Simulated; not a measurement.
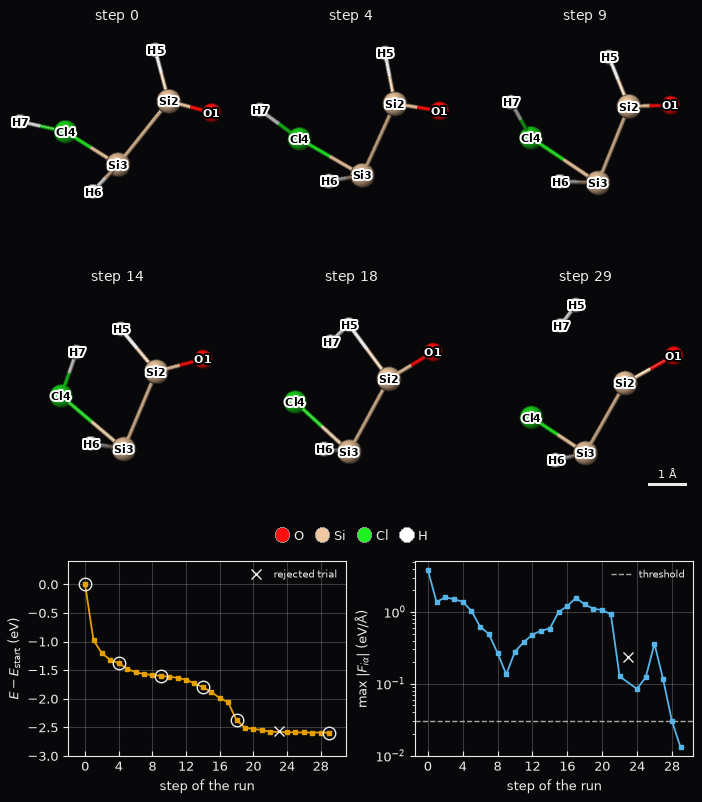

Frames of a relaxation of Si₂H₃OCl, marked on the history of the run. The picture is a ball-and-stick view, seen at a tilt.

Level of theory: RKS PBE-D4/def2-SVP.

Input
```yaml
crystal:
  periodic: [false, false, false]
  atoms:
    - {symbol: O, position_ang: [-1.833683, 1.124933, -1.421906]}
    - {symbol: Si, position_ang: [-0.545523, 1.109734, -0.613724]}
    - {symbol: Si, position_ang: [0.258887, -0.869461, 0.375531]}
    - {symbol: Cl, position_ang: [2.007528, -0.409454, 1.356982]}
    - {symbol: H, position_ang: [0.299794, 2.319840, -0.383482]}
    - {symbol: H, position_ang: [0.538401, -1.885301, -0.666510]}
    - {symbol: H, position_ang: [3.296093, -0.529905, 1.663562]}
basis:
  gaussian: {orbitals: def2-SVP}
hamiltonian: {xc: pbe, dispersion: d4}
relax: {f_tol: 0.03, max_steps: 250}
```

Run as
```bash
dft run in.yaml --threads 2 --pin off --events-out ev --progress --plain --max-ram 4352MiB
```

What happens along the run?

H7 moves most after the best rigid fit: 2.70 Å. Largest moves by element: H 2.70 Å, Si 0.75 Å, O 0.69 Å, Cl 0.67 Å. Near-neighbour distances that change, for instance: H5–H7 4.614 → 0.775 Å, Cl4–H7 1.330 → 2.690 Å, Si2–H5 1.494 → 2.776 Å, Si3–Cl4 2.057 → 2.129 Å. New bonds form: H5–H7 (4.61 → 0.77 Å). Bonds break: Cl4–H7 (1.33 → 2.69 Å), Si2–H5 (1.49 → 2.78 Å). Bond angles that change, for instance: O1–Si2–Si3 121.4° → 148.0°, Si2–Si3–H6 110.2° → 87.7°, Cl4–Si3–H6 109.2° → 100.2°. Among other motions, groups turn about Si2–Si3 by about 60°. Over 28 accepted moves (29 points after the start) the energy falls by 2.590 eV. Largest force component: 3.9 eV/Å at the start, 0.013 eV/Å at the end. The line search rejected the trial step at point 23 of the run, counted from 0. From step 0 to 4: H7 moves most (0.61 Å), energy −1.378 eV. From step 4 to 9: H7 moves most (0.57 Å), energy −0.221 eV. From step 9 to 14: H7 moves most (0.95 Å), energy −0.196 eV. From step 14 to 18: H7 moves most (0.65 Å), energy −0.576 eV. From step 18 to 29: H5 moves most (0.59 Å), energy −0.218 eV.

| step | E − E(0), eV | largest force component, eV/Å | note |
| --- | --- | --- | --- |
| 0 | 0.0000 | 3.8666 |  |
| 1 | -0.9774 | 1.3723 |  |
| 2 | -1.2009 | 1.5964 |  |
| 3 | -1.3199 | 1.4978 |  |
| 4 | -1.3779 | 1.3861 |  |
| 5 | -1.4735 | 1.0331 |  |
| 6 | -1.5347 | 0.6249 |  |
| 7 | -1.5658 | 0.4920 |  |
| 8 | -1.5831 | 0.2686 |  |
| 9 | -1.5993 | 0.1351 |  |
| 10 | -1.6121 | 0.2810 |  |
| 11 | -1.6314 | 0.3781 |  |
| 12 | -1.6661 | 0.4843 |  |
| 13 | -1.7277 | 0.5463 |  |
| 14 | -1.7957 | 0.5873 |  |
| 15 | -1.8813 | 0.9976 |  |
| 16 | -1.9842 | 1.2018 |  |
| 17 | -2.0598 | 1.5711 |  |
| 18 | -2.3718 | 1.2678 |  |
| 19 | -2.5020 | 1.1044 |  |
| 20 | -2.5266 | 1.0620 |  |
| 21 | -2.5431 | 0.9248 |  |
| 22 | -2.5741 | 0.1270 |  |
| 23 | -2.5693 | 0.2391 | rejected |
| 24 | -2.5818 | 0.0850 |  |
| 25 | -2.5863 | 0.1236 |  |
| 26 | -2.5866 | 0.3596 |  |
| 27 | -2.5896 | 0.1151 |  |
| 28 | -2.5900 | 0.0305 |  |
| 29 | -2.5901 | 0.0130 |  |

Cost: the run behind this (7 atoms in its input) took 41 s of wall time on 2 threads of Arm Neoverse V2. The host was shared, so the time is rough. The program was a development build.
